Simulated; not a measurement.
# SrSiAg in the AlB2 type: phonon-mediated transition temperature, part 2 of 2

Wanted: λ, ω_log and Tc of SrSiAg in the AlB2 type. The cell shown first is a relaxed one, from steps not shown here.

DFT PBE, scalar-relativistic, plane waves, PAW; PAW set soft_1.

So far, coupling constant λ: step 2 (resistivity: q 3×3×2, k 6×6×6, scattering 8×8×8) 0.567. Also log mean phonon energy ħω_log (meV): step 2 11.2.

The structure was built from a prototype and need not be the compound's stable phase.

## 3. Resistivity: scattering mesh 12×12×12

The next rung changes the scattering mesh, which samples the Fermi surface.

Input file input.yaml:

```yaml
crystal:
  lattice:
    - [4.4378312586, 2.7366e-06, 0.0]
    - [-2.2189179992, 3.8432732394, 0.0]
    - [0.0, 0.0, 4.4447294157]
  atoms:
    - { symbol: Sr, position: [0.0, 0.0, 0.0] }
    - { symbol: Si, position: [0.3333333333, 0.6666666667, 0.5] }
    - { symbol: Ag, position: [0.6666666667, 0.3333333333, 0.5] }
kpoints:
  mp_grid: { grid: [6, 6, 6] }
hamiltonian:
  xc: pbe
  pseudopotentials: { kind: paw, paw: { folder: soft_1 } }
scf:
  occupations: { method: methfessel_paxton, width: 0.2 }
output:
  eigenvalues: true
phonons:
  method: dfpt
  qmesh: [3, 3, 2]
  temperatures: { t_max: 1000, t_step: 50 }
  qpath:
    path:
      - [[0.0, 0.0, 0.0], [0.5, 0.0, 0.0], [0.33333333, 0.33333333, 0.0], [0.0, 0.0, 0.0], [0.0, 0.0, 0.5], [0.5, 0.0, 0.5], [0.33333333, 0.33333333, 0.5], [0.0, 0.0, 0.5]]
      - [[0.5, 0.0, 0.5], [0.5, 0.0, 0.0]]
      - [[0.33333333, 0.33333333, 0.5], [0.33333333, 0.33333333, 0.0]]
    npoints: 10
  electrical_resistivity:
    mesh: [12, 12, 12]
    temperatures: [20.0, 50.0, 77.0, 100.0, 150.0, 200.0, 300.0, 400.0, 600.0, 800.0]
  superconductivity: { mesh: [12, 12, 12] }
```

Run with:

```bash
dft run input.yaml --threads 4 --pin off --max-ram 12288MiB --backend cpu --events-out ev --progress --plain --runs-dir out
```

Numbers of over 12 decimals in the logs are rounded to 6 here.

The log of the run:

```text
[...]
Crystal: 3 atoms, lattice volume = 75.808 Å³
Basis set: ecut = 420 eV, 1509 PW (Γ), exchange–correlation on 60×60×60 points (8 copies of the dense FFT grid, shifted against one another)
Bands: 21, of which v1, the nominal top of the filled ones, is band 17 counted from 1 (16 counted from 0)
Symmetry: 12 space group operations
k-points: 28 of 216 (time reversal used)
[...]
SCF iter   1: F=—  HF=-11775.775440 eV  |F-HF|=—  |Δ(HF+E_count)|=         —  Δρ=1.51e-1  dr2=2.64e1  ethr=3.10e-3  ⟨swp⟩=7.6  Hψ=3555  notcnv=0
[...]
SCF iter  13: F=-11771.649291 eV  HF=-11771.649291 eV  |F-HF|=1.82e-12  |Δ(HF+E_count)|=  7.28e-12  S|Δr|=    0.00e0  Δρ=4.94e-8  dr2=2.70e-12  ethr=1.00e-12  ⟨swp⟩=7.1  Hψ=3159  notcnv=0
[...]
SCF 1 converged in 13 iterations: F = -11771.649291 eV  dr2 = 2.70e-12
[...]
NSCF: frozen V_eff on 28 k-points
[...]
SCF iter   1: F=—  HF=-11775.775440 eV  |F-HF|=—  |Δ(HF+E_count)|=         —  Δρ=1.51e-1  dr2=2.64e1  ethr=3.10e-3  ⟨swp⟩=7.6  Hψ=3555  notcnv=0
[...]
SCF iter  13: F=-11771.649291 eV  HF=-11771.649291 eV  |F-HF|=0.00e0  |Δ(HF+E_count)|=  7.28e-12  S|Δr|=    0.00e0  Δρ=4.86e-8  dr2=2.66e-12  ethr=1.00e-12  ⟨swp⟩=2.0  Hψ=1547  notcnv=0
SCF 2 converged in 13 iterations: F = -11771.649291 eV  dr2 = 2.66e-12
[...]
SCF converged after 13 iterations
[...]
Free energy (F): -11771.649291 eV
[...]
Internal energy: -11771.645258 eV  (E = F + TS)
E sigma→0 (E₀):  -11771.648283 eV
Entropy (-TS):   -0.004034 eV (-1.345 meV/atom)
Fermi energy:    9.034973 eV
[...]
--- Band table (eV; the first three rows and the last of 28) ---
  k-point 0: bands = [... 13 lower, 4.4346, 9.0971, 9.8574, 9.8574, 10.6577, 11.0516, 13.8294, 13.8294]
  k-point 1: bands = [... 13 lower, 4.4213, 8.0027, 10.0426, 10.0426, 11.1477, 11.7727, 12.7338, 12.7338]
  k-point 2: bands = [... 13 lower, 4.5937, 6.6060, 10.5322, 10.5322, 11.8458, 12.1079, 12.1079, 12.8111]
  k-point 27: bands = [... 13 lower, 5.1980, 5.8996, 7.5483, 8.2873, 9.7166, 13.1436, 14.2369, 14.9148]
[...]
ASR residual: 5.810e-5 → 0.000e0 eV/Å²; symmetrization residual: 2.110e-7 eV/Å²
  ASR residual per site (eV/Å²): 5.81e-5 5.53e-5 1.55e-5
  Γ frequencies (cm⁻¹): 0.00 0.00 0.00 106.92 106.92 114.17 165.58 243.91 243.91
--- Phonons (arbitrary-q DFPT): 6 irreducible q on the 3×3×2 mesh ---
[...]
interpolated dispersion: 93 rows × 9 modes
[...]
--- Electrical resistivity: potentials and phonons of a 3×3×2 supercell ---
[...]
at the Fermi level of each mesh (of a tensor a third of its trace):
[...]
12×12×12                     1.0818              4.4497    0.6124    0.7415          11.011
          6×6×6                     1.2700              4.0303    0.6104    0.8076          11.453
          3×3×3                     1.2848              2.6785    0.3999    0.5365          15.055
  resistivity on the deck's mesh, µΩ·cm:
[...]
20.00     2.4128e-1              no     9.5422e-2     9.5423e-2     5.3301e-1       4.7871e-1         2.5065e-1
     50.00      3.5333e0              no      1.6400e0      1.6400e0      7.3199e0        4.2209e0          3.0056e0
     77.00      7.8606e0              no      4.0027e0      4.0027e0      1.5577e1        8.6760e0          6.6348e0
    100.00      1.1627e1              no      6.2145e0      6.2145e0      2.2452e1        1.2510e1          9.8262e0
    150.00      1.9452e1              no      1.0995e1      1.0995e1      3.6366e1        2.0501e1          1.6476e1
    200.00      2.6758e1              no      1.5512e1      1.5512e1      4.9250e1        2.8049e1          2.2673e1
    300.00      4.0503e1              no      2.4018e1      2.4018e1      7.3475e1        4.2352e1          3.4319e1
    400.00      5.3670e1              no      3.2169e1      3.2169e1      9.6671e1        5.6101e1          4.5487e1
    600.00      7.9226e1              no      4.8034e1      4.8034e1      1.4161e2        8.2859e1          6.7266e1
    800.00      1.0416e2              no      6.3638e1      6.3638e1      1.8521e2        1.0914e2          8.8720e1
[...]
not converged in the mesh (λ_tr; the resistivity at 20 K by 10.18 %; the resistivity at 50 K by 30.59 %; the resistivity at 77 K by 33.03 %; the resistivity at 100 K by 32.81 %; the resistivity at 150 K by 30.84 %; the resistivity at 200 K by 28.75 %; the resistivity at 300 K by 25.78 %; the resistivity at 400 K by 24.05 %; the resistivity at 600 K by 22.48 %; the resistivity at 800 K by 22.03 %): between neighbour [...]
  vibrations of 18 cells: unjudged by the run; compare a larger repeat
[...]
--- Superconductivity: potentials and phonons of a 3×3×2 supercell ---
           mesh         λ    ħω_log (meV)  μ* declared at (meV)
       12×12×12    0.6124          11.011               15.123
          6×6×6    0.6104          11.453               15.171
          3×3×3    0.3999          15.055               18.680
  λ by the species' shares of the modes' patterns: Sr 0.2075, Si 0.2085, Ag 0.1964
[...]
0.08      3.773         3.912         3.531         3.426         4.412         4.430          4.404
      0.10      3.107         3.210         2.813         2.733         3.710         3.734          3.716
      0.12      2.497         2.573         2.190         2.123         3.093         3.115          3.104
      0.13      2.216         2.280         1.913         1.851         2.816         2.834          2.827
      0.14      1.951         2.005         1.660         1.599         2.558         2.572          2.569
      0.16      1.472         1.509         1.219         1.159         2.101         2.104          2.108
      0.20      0.729         0.745         0.586         0.526         1.398         1.380          1.394
[...]
not converged in the mesh (the transition temperature): between neighbouring meshes, the two finest first, λ moves by 0.34 % and 34.48 % and the anisotropic transition temperature over the full bandwidth at μ* = 0.13 by 19.07 % and 84.29 %; converged means that the two finest part by at most 2.00 % and 5.00 %
  vibrations of 18 cells: unjudged by the run; compare a larger repeat
[...]
```

Run time: 9.6 min. Hardware: 4 threads of Arm Neoverse V1, shared host; peak memory 4.4 GiB; 38 min of CPU time.

This step gave:

- resistivity at 300 K: 40.5 μΩ cm, mean of the axes
- coupling constant λ: 0.6124
- density of states at the Fermi level: 1.082 states/eV a spin and cell
- log mean phonon energy ħω_log: 11.01 meV
- transport coupling constant λ_tr: 0.5439, 0.5439, 1.137 (xx, yy, zz)
- Drude plasma energy: 4.672, 4.672, 3.967 eV (xx, yy, zz)
- resistivity times mean free path: 16.31, 16.31, 14.43 × 10⁻¹⁶ Ω m² (xx, yy, zz)
- second-moment phonon energy ħω₂: 15.12 meV

Transition temperatures:

```tsv
μ*	McMillan Tc (K)	Allen–Dynes Tc (K)	isotropic Fermi-surface Tc (K)	isotropic full bandwidth Tc (K)	anisotropic Fermi-surface Tc (K)	anisotropic full bandwidth Tc (K)	anisotropic narrow window Tc (K)
0.08	3.77	3.91	3.53	3.43	4.41	4.43	4.4
0.1	3.11	3.21	2.81	2.73	3.71	3.73	3.72
0.12	2.5	2.57	2.19	2.12	3.09	3.11	3.1
0.13	2.22	2.28	1.91	1.85	2.82	2.83	2.83
0.14	1.95	2	1.66	1.6	2.56	2.57	2.57
0.16	1.47	1.51	1.22	1.16	2.1	2.1	2.11
0.2	0.729	0.745	0.586	0.526	1.4	1.38	1.39
```

Between step 2 and this run (scattering mesh 12×12×12) the value for the coupling constant λ moves from 0.567 to 0.612 (+8 %).

## 4. Electron–phonon run: q 3×3×2, k 9×9×6, scattering 12×12×12

The next rung changes the k mesh of the density and its response.

input.yaml: that of step 3 with these lines changed.

```diff
@@ -10,3 +10,3 @@
 kpoints:
-  mp_grid: { grid: [6, 6, 6] }
+  mp_grid: { grid: [9, 9, 6] }
 hamiltonian:
```

The mesh is denser.

The log of the run:

```text
[...]
Crystal: 3 atoms, lattice volume = 75.808 Å³
Basis set: ecut = 420 eV, 1509 PW (Γ), exchange–correlation on 60×60×60 points (8 copies of the dense FFT grid, shifted against one another)
Bands: 21, of which v1, the nominal top of the filled ones, is band 17 counted from 1 (16 counted from 0)
Symmetry: 12 space group operations
k-points: 48 of 486 (time reversal used)
[...]
SCF iter   1: F=—  HF=-11775.797478 eV  |F-HF|=—  |Δ(HF+E_count)|=         —  Δρ=1.51e-1  dr2=2.63e1  ethr=3.10e-3  ⟨swp⟩=7.5  Hψ=6095  notcnv=0
[...]
SCF iter  13: F=-11771.657295 eV  HF=-11771.657295 eV  |F-HF|=3.64e-12  |Δ(HF+E_count)|=    0.00e0  S|Δr|=    0.00e0  Δρ=5.05e-8  dr2=3.52e-12  ethr=1.00e-12  ⟨swp⟩=8.0  Hψ=5199  notcnv=0
[...]
SCF 1 converged in 13 iterations: F = -11771.657295 eV  dr2 = 3.52e-12
[...]
SCF iter   1: F=—  HF=-11775.797478 eV  |F-HF|=—  |Δ(HF+E_count)|=         —  Δρ=1.51e-1  dr2=2.63e1  ethr=3.10e-3  ⟨swp⟩=7.5  Hψ=6095  notcnv=0
[...]
SCF iter  13: F=-11771.657295 eV  HF=-11771.657295 eV  |F-HF|=1.82e-12  |Δ(HF+E_count)|=    0.00e0  S|Δr|=    0.00e0  Δρ=5.04e-8  dr2=3.51e-12  ethr=1.00e-12  ⟨swp⟩=3.0  Hψ=2244  notcnv=0
SCF 2 converged in 13 iterations: F = -11771.657295 eV  dr2 = 3.51e-12
[...]
SCF converged after 13 iterations
[...]
Free energy (F): -11771.657295 eV
[...]
Internal energy: -11771.659270 eV  (E = F + TS)
E sigma→0 (E₀):  -11771.657789 eV
Entropy (-TS):   0.001976 eV (0.659 meV/atom)
Fermi energy:    9.121937 eV
[...]
--- Band table (eV; the first three rows and the last of 48) ---
  k-point 0: bands = [... 13 lower, 4.3992, 9.1138, 9.8494, 9.8494, 10.6653, 11.0489, 13.8194, 13.8194]
  k-point 1: bands = [... 13 lower, 4.3861, 8.0189, 10.0335, 10.0335, 11.1442, 11.7791, 12.7248, 12.7248]
  k-point 2: bands = [... 13 lower, 4.5707, 6.6229, 10.5189, 10.5189, 11.8405, 12.0982, 12.0982, 12.8181]
  k-point 47: bands = [... 13 lower, 5.1555, 5.8815, 7.5264, 8.3150, 9.7231, 13.1545, 14.2346, 14.8986]
[...]
ASR residual: 4.548e-5 → 0.000e0 eV/Å²; symmetrization residual: 1.649e-7 eV/Å²
  ASR residual per site (eV/Å²): 4.55e-5 4.52e-5 1.66e-5
  Γ frequencies (cm⁻¹): 0.00 0.00 0.00 107.10 107.10 114.37 160.34 252.20 252.20
--- Phonons (arbitrary-q DFPT): 6 irreducible q on the 3×3×2 mesh ---
[...]
interpolated dispersion: 93 rows × 9 modes
[...]
--- Electrical resistivity: potentials and phonons of a 3×3×2 supercell ---
[...]
at the Fermi level of each mesh (of a tensor a third of its trace):
[...]
12×12×12                     1.2151              4.4537    0.6202    0.8085          10.993
          6×6×6                     1.2128              3.9722    0.5770    0.7807          11.385
          3×3×3                     1.2519              2.6563    0.4137    0.5444          14.583
  resistivity on the deck's mesh, µΩ·cm:
[...]
20.00     2.5687e-1              no     1.2032e-1     1.2032e-1     5.2997e-1       5.3445e-1         2.8130e-1
     50.00      3.5894e0              no      1.7588e0      1.7588e0      7.2506e0        4.3624e0          3.1517e0
     77.00      7.8912e0              no      4.1786e0      4.1786e0      1.5316e1        8.7610e0          6.8535e0
    100.00      1.1596e1              no      6.4310e0      6.4310e0      2.1927e1        1.2513e1          1.0070e1
    150.00      1.9257e1              no      1.1283e1      1.1283e1      3.5205e1        2.0339e1          1.6740e1
    200.00      2.6445e1              no      1.5880e1      1.5879e1      4.7577e1        2.7776e1          2.2998e1
    300.00      4.0102e1              no      2.4601e1      2.4601e1      7.1105e1        4.1984e1          3.4898e1
    400.00      5.3299e1              no      3.3018e1      3.3018e1      9.3863e1        5.5739e1          4.6424e1
    600.00      7.9086e1              no      4.9459e1      4.9459e1      1.3834e2        8.2674e1          6.9038e1
    800.00      1.0443e2              no      6.5701e1      6.5701e1      1.8190e2        1.0927e2          9.1437e1
[...]
vibrations of 18 cells: unjudged by the run; compare a larger repeat
[...]
--- Superconductivity: potentials and phonons of a 3×3×2 supercell ---
           mesh         λ    ħω_log (meV)  μ* declared at (meV)
       12×12×12    0.6202          10.993               14.861
          6×6×6    0.5770          11.385               14.959
          3×3×3    0.4137          14.583               18.241
  λ by the species' shares of the modes' patterns: Sr 0.2093, Si 0.2092, Ag 0.2017
[...]
0.08      3.892         4.038         3.666         4.021         4.754         5.311          5.257
      0.10      3.218         3.327         2.937         3.288         4.026         4.559          4.514
      0.12      2.600         2.680         2.301         2.605         3.378         3.858          3.825
      0.13      2.314         2.382         2.017         2.287         3.084         3.530          3.503
      0.14      2.043         2.101         1.756         1.987         2.809         3.217          3.197
      0.16      1.553         1.593         1.301         1.448         2.316         2.640          2.634
      0.20      0.785         0.803         0.638         0.647         1.540         1.701          1.719
[...]
vibrations of 18 cells: unjudged by the run; compare a larger repeat
[...]
```

Run time: 17 min. Hardware: 4 threads; peak memory 5.4 GiB; 67 min of CPU time.

Numbers from this step:

| Quantity | Value |
| --- | --- |
| zero point energy | 0.07534 eV/cell |
| highest frequency, solved or plainly interpolated | 283 cm⁻¹ |
| Debye temperature (second moment) | 283 K |
| resistivity at 300 K | 40.1 μΩ cm, mean of the axes |
| coupling constant λ | 0.6202 |
| density of states at the Fermi level | 1.215 states/eV a spin and cell |
| log mean phonon energy ħω_log | 10.99 meV |
| transport coupling constant λ_tr | 0.6083, 0.6083, 1.209 (xx, yy, zz) |
| Drude plasma energy | 4.66, 4.66, 4.008 eV (xx, yy, zz) |
| resistivity times mean free path | 16.58, 16.58, 14.28 × 10⁻¹⁶ Ω m² (xx, yy, zz) |
| second-moment phonon energy ħω₂ | 14.86 meV |

Transition temperatures:

```tsv
μ*	McMillan Tc (K)	Allen–Dynes Tc (K)	isotropic Fermi-surface Tc (K)	isotropic full bandwidth Tc (K)	anisotropic Fermi-surface Tc (K)	anisotropic full bandwidth Tc (K)	anisotropic narrow window Tc (K)
0.08	3.89	4.04	3.67	4.02	4.75	5.31	5.26
0.1	3.22	3.33	2.94	3.29	4.03	4.56	4.51
0.12	2.6	2.68	2.3	2.61	3.38	3.86	3.82
0.13	2.31	2.38	2.02	2.29	3.08	3.53	3.5
0.14	2.04	2.1	1.76	1.99	2.81	3.22	3.2
0.16	1.55	1.59	1.3	1.45	2.32	2.64	2.63
0.2	0.785	0.803	0.638	0.647	1.54	1.7	1.72
```

The Eliashberg function α²F has structure finer than the step of the table below, so its rows give means over 2 meV, whole bins alone (the curve runs from 0.137 to 34.9 meV). Peaks (meV: height): α²F 7.8: 0.288, 12.7: 0.349, 14.9: 0.427, 16.6: 0.729, 30.5: 1.40; α²F tr 7.8: 0.383, 12.7: 0.421, 14.9: 0.379, 16.6: 1.18, 30.5: 1.86.

Eliashberg function α²F against phonon energy; means over each step:

```tsv
phonon energy (meV)	α²F	α²F tr
2	0.00830	0.00763
4	0.0353	0.0412
6	0.106	0.134
8	0.228	0.263
10	0.106	0.124
12	0.258	0.335
14	0.191	0.214
16	0.314	0.478
18	0.281	0.468
20	0.0200	0.0329
22	0	0
24	0	0
26	0	0
28	0	0
30	0.366	0.478
32	0.0809	0.131
```

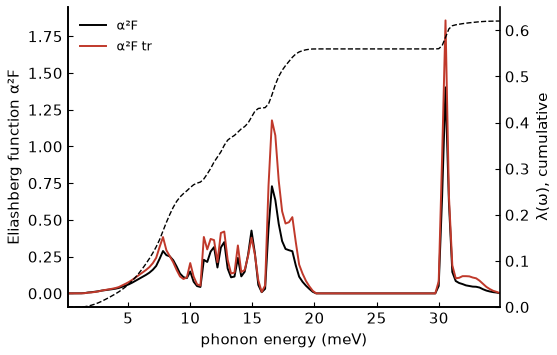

Eliashberg function α²F, plotted against phonon energy. The dashed line is the running λ.

The Eliashberg function α²F has structure finer than the step of the table below, so its rows give means over 2.5 meV, whole bins alone (the curve runs from 0.137 to 34.9 meV). Peaks (meV: height): α²F 12.74: 0.349, 14.93: 0.427, 16.57: 0.729, 30.54: 1.40; Sr 7.81: 0.109, 11.92: 0.189, 12.74: 0.214, 16.57: 0.206; Si 16.85: 0.481, 30.54: 1.32; Ag 7.81: 0.131, 12.46: 0.124, 13.83: 0.129, 14.93: 0.277.

Table of Eliashberg function α²F by phonon energy; means over each step:

```tsv
phonon energy (meV)	α²F	Sr	Si	Ag
2.5	0.0139	0.00547	0.00195	0.00647
5.0	0.0646	0.0256	0.0105	0.0284
7.5	0.205	0.0802	0.0360	0.0889
10.0	0.122	0.0553	0.0115	0.0556
12.5	0.230	0.135	0.0126	0.0824
15.0	0.184	0.0439	0.0373	0.103
17.5	0.392	0.0794	0.299	0.0141
20.0	0.0260	0.00246	0.0228	6.6e-4
22.5	0	0	0	0
25.0	0	0	0	0
27.5	0	0	0	0
30.0	0.314	0.00382	0.295	0.0156
32.5	0.0538	5.2e-4	0.0472	0.00606
```

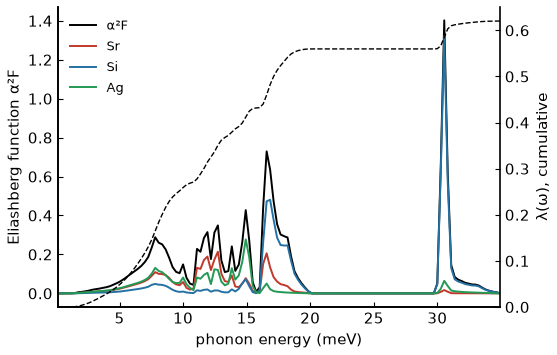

Eliashberg function α²F against phonon energy. The dashed line is the running λ.

Anisotropic full-bandwidth solution, weighted at the Fermi level. Gaps:

```tsv
mu*	T (K)	mean gap (meV)	5 % (meV)	95 % (meV)	mean Z
0.1	1.14	0.61	0.345	0.918	1.56
0.1	2.28	0.573	0.315	0.864	1.56
0.1	3.42	0.458	0.241	0.69	1.56
0.1	4.1	0.309	0.158	0.461	1.57
0.13	0.882	0.443	0.211	0.697	1.56
0.13	1.76	0.415	0.187	0.653	1.56
0.13	2.65	0.33	0.141	0.518	1.57
0.13	3.18	0.222	0.0917	0.348	1.57
0.16	0.66	0.308	0.108	0.508	1.57
0.16	1.32	0.287	0.0917	0.474	1.57
0.16	1.98	0.228	0.067	0.377	1.57
0.16	2.38	0.154	0.0432	0.254	1.57
```

The dTc/da2F by phonon energy:

```tsv
phonon energy (meV)	dTc/da2F (K/meV)
2	5.62
4	4.65
6	3.78
8	3.15
10	2.69
12	2.34
14	2.06
16	1.83
18	1.65
20	1.49
22	1.35
24	1.25
26	1.15
28	1.06
30	0.986
32	0.919
34	0.861
```

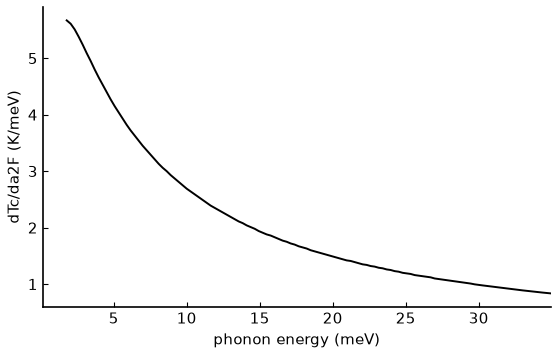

dTc/da2F, plotted against phonon energy.

The share of the Fermi-level states by lambda of a state:

```tsv
lambda of a state	share of the Fermi-level states
0.360	0.174
0.402	0.0135
0.444	0.252
0.486	0.0486
0.528	0.0631
0.570	0.0235
0.612	0.0086
0.654	0.0224
0.696	0.0013
0.738	0.0031
0.780	0.0138
0.822	0.164
0.864	0.0313
0.906	0.053
0.948	0.0742
0.990	0.0436
1.030	0.0027
1.070	0
1.120	0
1.160	0.002
1.200	0.0053
1.240	0
1.280	0
1.330	6.0e-4
```

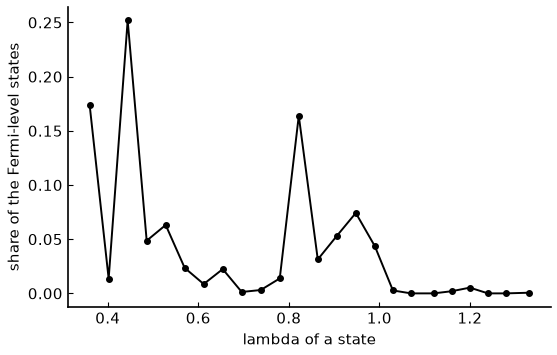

Share of the Fermi-level states, plotted against lambda of a state.

Against step 3 (now k-mesh 9×9×6), the coupling constant λ goes from 0.612 to 0.620, the free energy moves by -2.7 meV an atom and the second-moment phonon energy ħω₂ goes from 15.1 meV to 14.9 meV.

## 5. Summary of results

| Property | Result |
| --- | --- |
| meshes | q 3×3×2, k 9×9×6, scattering 12×12×12 |
| coupling constant λ | 0.620 |
| log mean phonon energy ħω_log | 11.0 meV |
| Allen–Dynes Tc at μ* = 0.1 | 3.33 K |
| Allen–Dynes Tc at μ* = 0.13 | 2.38 K |
| anisotropic Eliashberg Tc at μ* = 0.1 | 4.56 K |
| anisotropic Eliashberg Tc at μ* = 0.13 | 3.53 K |

In words: In the last run (PBE, q 3×3×2, k 9×9×6, scattering 12×12×12), with λ = 0.62 and ħω_log = 11.0 meV, Tc at μ* = 0.13 is 2.3 K by McMillan's formula, 2.4 K by Allen and Dynes's and 3.5 K by the anisotropic Eliashberg equations. Raising μ* from 0.10 to 0.16 lowers the Allen–Dynes value from 3.3 to 1.6 K. The mean gap at a quarter of Tc gives 2Δ/k_B Tc = 2.91, against 3.53 in weak-coupling theory. The gap spreads from 0.21 to 0.70 meV over nine tenths of the Fermi surface. By the run's own test λ is not converged in the fine mesh: it moves by 7 % between the two finest, and by up to 31 % in the other runs. The run's transport test calls it not converged in the mesh; ρ(300 K) moves by 26 % in the component that moves most. Over the runs, λ takes the values 0.567, 0.612 and 0.620, in the order shown. The structure is a hand-built model. The compound is a prototype filled by a generator; whether it can be made, and whether it orders so, was not tested. μ* is a typed number, phonons are harmonic, and spin fluctuations are left out; at μ* = 0.13 McMillan's formula turns 1 % in λ into about 3.5 % in Tc.

[Logs are printed without paths, hosts, clocks, repeated set-up lines and the standing remarks that a program may print on its own settings, such as how far it seeks lower states.]

[Hosts, paths, dates, database ids (printed as entryN), source tags and the programs' standing remarks are cut or masked in the printed files.]
